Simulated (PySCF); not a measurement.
# C₂H₁₁ClGe₂Si: NMR shifts, electronic excitations and K edges in gas and solvents, part 2 of 2

PySCF 2.14.0. Atoms count from 0. The steps go on from the part before.

## (5) TDDFT and polarisability: PBE0/def2-SVPD

The job: settings as JSON, then the geometry in Å.

```
{"job": {"kind": "uv", "xc": "PBE0", "basis": "def2-SVPD", "dynamic": true, "nstates": 6, "ntriplets": 0}, "charge": 0, "multiplicity": 1}
Cl    -1.967107    -0.679989     2.390467
Si    -2.184290     0.405934     0.625092
C     -1.460449    -0.565712    -0.790001
Ge     0.241641    -1.474386    -0.393089
C      1.405476    -0.310149     0.662174
Ge     1.987011     1.311574    -0.261946
H     -1.464453     1.695161     0.825026
H     -3.640590     0.672903     0.450831
H     -2.183039    -1.328643    -1.122099
H     -1.305755     0.127340    -1.634747
H     -0.051754    -2.779746     0.369599
H      0.924926    -1.820597    -1.734542
H      2.298712    -0.879162     0.964277
H      0.870743    -0.034238     1.585123
H      0.765948     2.092909    -0.789163
H      2.877442     0.939346    -1.463522
H      2.783130     2.227241     0.688238
```

Method: TDDFT PBE0/def2-SVPD, vertical, gas phase, core orbitals frozen in the response.

Log:

```text
coarse grid: 65112 points
cycle   1  E = -4984.8110863195  dE = -1.106e+00  |g| = 6.448e-01  |ddm| = 4.742e+00
cycle   2  E = -4984.7837621669  dE =  2.732e-02  |g| = 7.380e-01  |ddm| = 1.390e+00
cycle   3  E = -4984.8786153318  dE = -9.485e-02  |g| = 5.070e-02  |ddm| = 7.976e-01
cycle   4  E = -4984.8792371624  dE = -6.218e-04  |g| = 2.599e-02  |ddm| = 1.071e-01
cycle   5  E = -4984.8794060397  dE = -1.689e-04  |g| = 2.921e-03  |ddm| = 3.395e-02
cycle   6  E = -4984.8794083955  dE = -2.356e-06  |g| = 1.120e-03  |ddm| = 6.908e-03
final grid: 131256 points
cycle   7  E = -4984.8793311216  dE =  8.102e-08  |g| = 1.533e-03  |ddm| = 1.024e-02
cycle   8  E = -4984.8793304562  dE =  6.654e-07  |g| = 2.179e-03  |ddm| = 4.636e-03
cycle   9  E = -4984.8793317708  dE = -1.315e-06  |g| = 9.267e-05  |ddm| = 2.689e-03
cycle  10  E = -4984.8793317733  dE = -2.470e-09  |g| = 1.316e-05  |ddm| = 1.526e-04
cycle  11  E = -4984.8793317733  dE = -2.365e-11  |g| = 8.063e-06  |ddm| = 2.903e-05
converged SCF energy = -4984.8793317733

Static polarisability (au): isotropic 125.110, principal 115.641 122.930 136.758

Singlet excitations
state   eV       nm        f      main configurations
  1   7.1992    172.2   0.01051   H-1->L 0.51, H->L 0.38
  2   7.2383    171.3   0.00542   H-1->L 0.39, H->L 0.32, H-3->L 0.12
  3   7.4635    166.1   0.00098   H->L+1 0.37, H-2->L 0.23, H-3->L 0.14
  4   7.5720    163.7   0.01141   H->L+1 0.57, H-2->L 0.20, H->L 0.12
  5   7.7058    160.9   0.01272   H-3->L 0.50, H-2->L 0.30, H-1->L+1 0.09
  6   7.7116    160.8   0.00496   H-1->L+1 0.76
```

Wall time 77 s (1 thread of Arm Neoverse V1, shared host); peak memory 1 GiB.

Frontier orbitals and where they lie:

| orbital | eV | atoms |
| --- | --- | --- |
| HOMO−3 | -8.93 | Cl0 37 %, C4 10 %, Si1 9 % |
| HOMO−2 | -8.78 | C4 14 %, Cl0 13 %, Ge3 13 % |
| HOMO−1 | -8.62 | C2 24 %, Cl0 20 %, Si1 15 % |
| HOMO | -8.43 | C4 28 %, Ge3 17 %, Ge5 15 % |
| LUMO | -0.12 | Si1 27 %, Cl0 20 %, Ge3 9 % |
| LUMO+1 | 0.10 | Ge5 25 %, Si1 14 %, Ge3 8 % |
| LUMO+2 | 0.42 | Ge3 17 %, Ge5 14 %, Cl0 8 % |

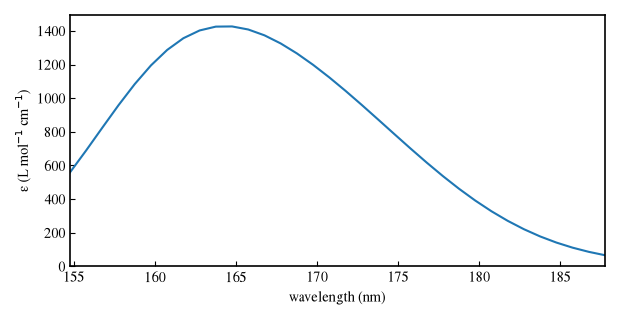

Absorption spectrum: each of the 6 states is a Gaussian band of 0.4 eV half-width at 1/e. Beyond the last state computed it falls off for lack of states.

Further results of this job:

| property | computed |
| --- | --- |
| dipole moment (D) | 1.34 |
| polarisability (Å³) | 18.54 |
| HOMO–LUMO gap (eV) | 8.31 |
| −ε(HOMO) (eV) | 8.43 |
| C6 with itself (au) | 5574 |

## (6) Ultraviolet spectrum: PBE0/def2-SVPD in acetonitrile

Same as in step 5 but for these lines:

```diff
@@ -1,2 +1,2 @@
-{"job": {"kind": "uv", "xc": "PBE0", "basis": "def2-SVPD", "dynamic": true, "nstates": 6, "ntriplets": 0}, "charge": 0, "multiplicity": 1}
+{"job": {"kind": "uv", "xc": "PBE0", "basis": "def2-SVPD", "solvent": "acetonitrile", "nstates": 6, "ntriplets": 0}, "charge": 0, "multiplicity": 1}
 Cl    -1.967107    -0.679989     2.390467
```

Level: TDDFT PBE0/def2-SVPD, vertical, IEF-PCM acetonitrile (non-equilibrium linear response), core orbitals frozen in the response.

Log:

```text
coarse grid: 65112 points
cycle   1  E = -4984.8162312116  dE = -1.111e+00  |g| = 6.411e-01  |ddm| = 4.745e+00
cycle   2  E = -4984.7921027999  dE =  2.413e-02  |g| = 7.269e-01  |ddm| = 1.399e+00
cycle   3  E = -4984.8821563287  dE = -9.005e-02  |g| = 4.823e-02  |ddm| = 7.720e-01
cycle   4  E = -4984.8827042692  dE = -5.479e-04  |g| = 2.362e-02  |ddm| = 1.027e-01
cycle   5  E = -4984.8828428169  dE = -1.385e-04  |g| = 2.554e-03  |ddm| = 3.295e-02
cycle   6  E = -4984.8828440756  dE = -1.259e-06  |g| = 1.155e-03  |ddm| = 5.955e-03
final grid: 131256 points
cycle   7  E = -4984.8827664035  dE =  1.896e-08  |g| = 1.507e-03  |ddm| = 1.041e-02
cycle   8  E = -4984.8827659193  dE =  4.843e-07  |g| = 2.017e-03  |ddm| = 4.722e-03
cycle   9  E = -4984.8827670104  dE = -1.091e-06  |g| = 1.221e-04  |ddm| = 2.625e-03
cycle  10  E = -4984.8827670142  dE = -3.762e-09  |g| = 9.952e-06  |ddm| = 1.880e-04
cycle  11  E = -4984.8827670142  dE =  1.819e-12  |g| = 6.549e-06  |ddm| = 2.935e-05
converged SCF energy = -4984.8827670142

Static polarisability (au): isotropic 175.694, principal 168.712 176.234 182.134

Singlet excitations
state   eV       nm        f      main configurations
  1   7.1826    172.6   0.02010   H-1->L 0.64, H->L 0.27
  2   7.2415    171.2   0.00574   H->L 0.54, H-1->L 0.28, H-3->L 0.11
  3   7.4801    165.8   0.00368   H->L+1 0.28, H-2->L 0.28, H-3->L 0.24
  4   7.5841    163.5   0.02088   H->L+1 0.58, H-2->L 0.30
  5   7.6689    161.7   0.00911   H-3->L 0.47, H-2->L 0.30
  6   7.7363    160.3   0.07091   H-1->L+1 0.70, H->L+2 0.15
```

Wall time 63 s (1 thread of Arm Neoverse V1, shared host); peak memory 1.2 GiB.

In short: HOMO -8.25 eV, LUMO 0.01 eV; lowest singlet 7.18 eV.

## (7) Ultraviolet spectrum: PBE0/def2-SVPD in chloroform

Same as in step 6 but for these lines:

```diff
@@ -1,2 +1,2 @@
-{"job": {"kind": "uv", "xc": "PBE0", "basis": "def2-SVPD", "solvent": "acetonitrile", "nstates": 6, "ntriplets": 0}, "charge": 0, "multiplicity": 1}
+{"job": {"kind": "uv", "xc": "PBE0", "basis": "def2-SVPD", "solvent": "chloroform", "nstates": 6, "ntriplets": 0}, "charge": 0, "multiplicity": 1}
 Cl    -1.967107    -0.679989     2.390467
```

Method: TDDFT PBE0/def2-SVPD, vertical, IEF-PCM chloroform (non-equilibrium linear response), core orbitals frozen in the response.

Log:

```text
coarse grid: 65112 points
cycle   1  E = -4984.8148976608  dE = -1.110e+00  |g| = 6.419e-01  |ddm| = 4.744e+00
cycle   2  E = -4984.7900854079  dE =  2.481e-02  |g| = 7.293e-01  |ddm| = 1.393e+00
cycle   3  E = -4984.8811435683  dE = -9.106e-02  |g| = 4.886e-02  |ddm| = 7.773e-01
cycle   4  E = -4984.8817074865  dE = -5.639e-04  |g| = 2.419e-02  |ddm| = 1.032e-01
cycle   5  E = -4984.8818534546  dE = -1.460e-04  |g| = 2.501e-03  |ddm| = 3.297e-02
cycle   6  E = -4984.8818547221  dE = -1.268e-06  |g| = 1.142e-03  |ddm| = 5.901e-03
final grid: 131256 points
cycle   7  E = -4984.8817771881  dE =  4.914e-08  |g| = 1.529e-03  |ddm| = 1.040e-02
cycle   8  E = -4984.8817766414  dE =  5.467e-07  |g| = 2.086e-03  |ddm| = 4.789e-03
cycle   9  E = -4984.8817778196  dE = -1.178e-06  |g| = 1.122e-04  |ddm| = 2.688e-03
cycle  10  E = -4984.8817778227  dE = -3.156e-09  |g| = 1.101e-05  |ddm| = 1.771e-04
cycle  11  E = -4984.8817778227  dE = -7.276e-12  |g| = 6.575e-06  |ddm| = 2.834e-05
converged SCF energy = -4984.8817778227

Static polarisability (au): isotropic 158.616, principal 149.757 158.247 167.844

Singlet excitations
state   eV       nm        f      main configurations
  1   7.1853    172.6   0.02050   H-1->L 0.62, H->L 0.29
  2   7.2421    171.2   0.00686   H->L 0.48, H-1->L 0.30, H-3->L 0.13
  3   7.4687    166.0   0.00356   H->L+1 0.32, H-2->L 0.24, H-3->L 0.22
  4   7.5729    163.7   0.02479   H->L+1 0.59, H-2->L 0.25
  5   7.6697    161.7   0.01075   H-3->L 0.45, H-2->L 0.36
  6   7.7244    160.5   0.07065   H-1->L+1 0.70, H->L+2 0.15
```

Run time: 64 s. Hardware: 1 thread of Arm Neoverse V1, shared host; peak memory 1.2 GiB.

This run: HOMO -8.28 eV, LUMO -0.01 eV; lowest singlet 7.19 eV.

## (8) Core excitations: BHandHLYP/def2-SVPD+aug-pcX-1+pcseg-1

Same as in step 7 but for these lines:

```diff
@@ -1,2 +1,2 @@
-{"job": {"kind": "uv", "xc": "PBE0", "basis": "def2-SVPD", "solvent": "chloroform", "nstates": 6, "ntriplets": 0}, "charge": 0, "multiplicity": 1}
+{"job": {"kind": "xas", "xc": "BHandHLYP", "basis": {"default": "aug-pcX-1", "H": "pcseg-1", "Si": "def2-SVPD", "Cl": "def2-SVPD", "Ge": "def2-SVPD"}}, "charge": 0, "multiplicity": 1}
 Cl    -1.967107    -0.679989     2.390467
```

With the program's defaults for keys left out, this is: core-valence-separated TDA BHandHLYP/aug-pcX-1 H:pcseg-1 Si:def2-SVPD Cl:def2-SVPD Ge:def2-SVPD, K edges, non-relativistic, gas phase.

Log:

```text
coarse grid: 65112 points
cycle   1  E = -4985.6643534504  dE = -1.092e+00  |g| = 5.171e-01  |ddm| = 4.192e+00
cycle   2  E = -4985.6853630391  dE = -2.101e-02  |g| = 4.448e-01  |ddm| = 9.072e-01
cycle   3  E = -4985.7172342073  dE = -3.187e-02  |g| = 3.182e-02  |ddm| = 4.395e-01
cycle   4  E = -4985.7174317300  dE = -1.975e-04  |g| = 1.835e-02  |ddm| = 6.884e-02
cycle   5  E = -4985.7175255671  dE = -9.384e-05  |g| = 2.241e-03  |ddm| = 2.325e-02
cycle   6  E = -4985.7175268769  dE = -1.310e-06  |g| = 6.861e-04  |ddm| = 3.368e-03
final grid: 131256 points
cycle   7  E = -4985.7174655722  dE = -9.912e-08  |g| = 6.365e-04  |ddm| = 3.798e-03
cycle   8  E = -4985.7174655741  dE = -1.822e-09  |g| = 6.293e-04  |ddm| = 1.371e-03
cycle   9  E = -4985.7174656682  dE = -9.411e-08  |g| = 4.274e-05  |ddm| = 6.500e-04
cycle  10  E = -4985.7174656686  dE = -4.447e-10  |g| = 9.341e-06  |ddm| = 5.513e-05
converged SCF energy = -4985.7174656686

C K edge
   eV          f      from atoms
  285.282   0.00329   C2
  285.285   0.00282   C4
  285.565   0.01372   C2
  285.739   0.03238   C4
  285.846   0.02567   C2
  286.005   0.03863   C4
  286.138   0.01904   C2
  286.202   0.02705   C4
  286.359   0.03808   C2
  286.452   0.00224   C4
  286.685   0.00677   C2
  286.757   0.00771   C4
```

Wall time 27 s (1 thread of Arm Neoverse V1, shared host); peak memory 1 GiB.

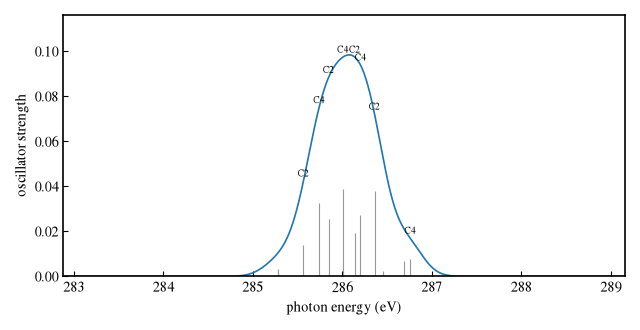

The C K edge. Lines are broadened to a width of 0.40 eV (Gaussian).

## (9) Run by run: NMR shifts

Shifts (ppm) of some atoms, chosen among heavy atoms and hydrogens apart, means over like atoms, with basis size and wall time:

| run | C2 | C4 | H10 | H8 | Si1 | Ge3 | Ge5 | functions | time |
| --- | --- | --- | --- | --- | --- | --- | --- | --- | --- |
| PBE0/pcSseg-1 in acetonitrile | -4.6 | -10.6 | 4.22 | 0.57 | -1.1 | -125 | -217 | 219 | 46 s |
| PBE0/pcSseg-1 in chloroform | -4.9 | -10.9 | 4.27 | 0.48 | -1.7 | -125 | -217 | 219 | 43 s |

The continuum's effect on the ground state:

| solvent | ε | polarisation energy (Eh) | μ (D) |
| --- | --- | --- | --- |
| chloroform | 4.71 | -0.0029 | 1.91 |
| acetonitrile | 35.69 | -0.0042 | 2.09 |

## (10) Comparing the runs: electronic excitations

Excitations and ground-state properties, with basis size and wall time:

| run | lowest singlet (eV) | brightest (eV) | f | gap (eV) | α (Å³) | μ (D) | functions | time |
| --- | --- | --- | --- | --- | --- | --- | --- | --- |
| PBE0/def2-SVPD | 7.20 | 7.71 | 0.013 | 8.31 | 18.54 | 1.34 | 255 | 77 s |
| PBE0/def2-SVPD in acetonitrile | 7.18 | 7.74 | 0.071 | 8.26 | 26.04 | 1.92 | 255 | 63 s |
| PBE0/def2-SVPD in chloroform | 7.19 | 7.72 | 0.071 | 8.27 | 23.50 | 1.73 | 255 | 64 s |

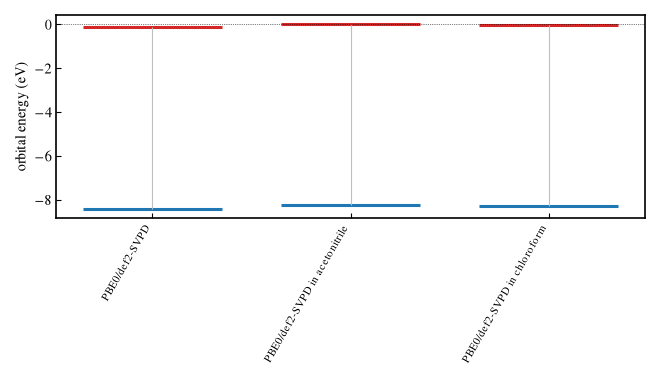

HOMO (blue) and LUMO (red) run by run.

The continuum's effect on the ground state:

| solvent | ε | polarisation energy (Eh) | μ (D) |
| --- | --- | --- | --- |
| chloroform | 4.71 | -0.0028 | 1.73 |
| acetonitrile | 35.69 | -0.0041 | 1.92 |

## (11) What came out

This closing draws on all 2 parts.

| quantity | value |
| --- | --- |
| point group | C1 |
| rotational constants (main isotopes) | 1.26, 0.53, 0.45 GHz |
| 13C shifts against TMS (PBE0/pcSseg-1, acetonitrile) | -4.6, -10.6 ppm |
| 1H shifts against TMS (PBE0/pcSseg-1, acetonitrile, means over atoms taken as alike) | 5.27, 4.22, 3.88, 0.57, 0.33 ppm |
| 29Si shifts against TMS (PBE0/pcSseg-1, acetonitrile) | -1.1 ppm |
| 73Ge shifts against GeMe4 (PBE0/pcSseg-1, acetonitrile) | -125, -217 ppm |
| shieldings of Cl (PBE0/pcSseg-1, acetonitrile) | Cl0 991.4 ppm |
| lowest singlet (PBE0/def2-SVPD) | 7.20 eV (172 nm), f = 0.011 |
| brightest single state of those computed | state 5, 7.71 eV, f = 0.013 |
| C K edge | first line 285.28 eV, strongest 286.00 eV (f = 0.039) |
| range of the shift of Si1 | -1.7 to -1.1 ppm |
| range of the lowest singlet | 7.18 to 7.20 eV |

In words: The optimisation took 13 steps and gained 0.298 eV; among the close pairs (by a distance rule), Ge5–H15 changed most, from 1.485 to 1.541 Å. The lowest singlet, at 7.20 eV, is HOMO−1→LUMO 0.51, HOMO→LUMO 0.38 and is weak; of the 6 states computed, the strongest absorption comes from states 5 to 6 together at 7.71 eV (the last computed, so partners may be missing). At the C edge the strongest single line lifts a 1s electron of C4 into several orbitals, led by LUMO+2 (weight 0.23), 0.7 eV above the first line. Absolute edge energies from this method are off by several eV; spacings are better. Among the atoms with a shift in every run: In ppm, Si1 moves most: its shift spreads over 0.6 ppm, from -1.7 (PBE0/pcSseg-1 in chloroform) to -1.1 (PBE0/pcSseg-1 in acetonitrile). The continuum holds electrostatics alone: no hydrogen bonds to the solvent, and the gas-phase geometry is kept. The lowest singlet runs from 7.18 eV (PBE0/def2-SVPD in acetonitrile) to 7.20 eV (PBE0/def2-SVPD), while the orbital gap spans 8.26 to 8.31 eV. The lowest state need not be the same one in every run. Spin-orbit coupling is left out, which matters for shieldings and couplings at and beside the heavy atoms.
